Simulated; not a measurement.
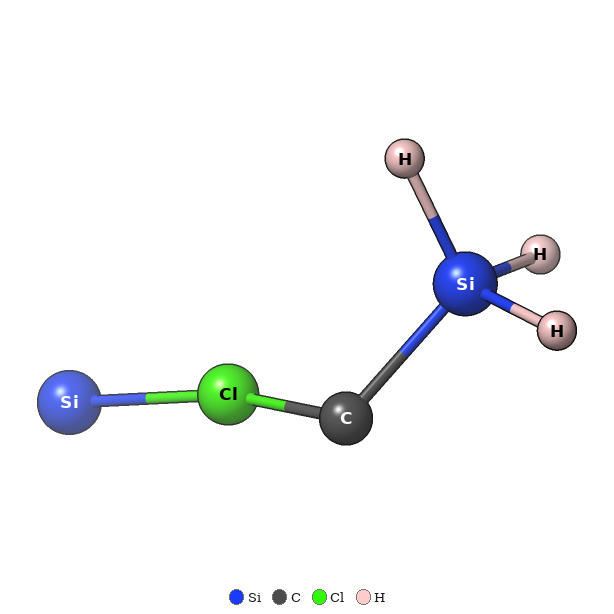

Distant atoms are faded towards the background colour. Computed geometry: PBE-D4/def2-SVP optimisation. No frequency run is at hand to confirm it as a minimum.

### Which symmetry elements does this geometry have?

It has 1 mirror plane, so the point group is Cs. The group has 2 operations. The geometry is achiral, and symmetry allows a dipole moment.

Time and hardware: the calculation behind this (7 atoms in its input) needed 14 s of wall time on 2 threads of Intel Xeon 6975P-C. The host was shared, so the time is rough. The program was a development build.
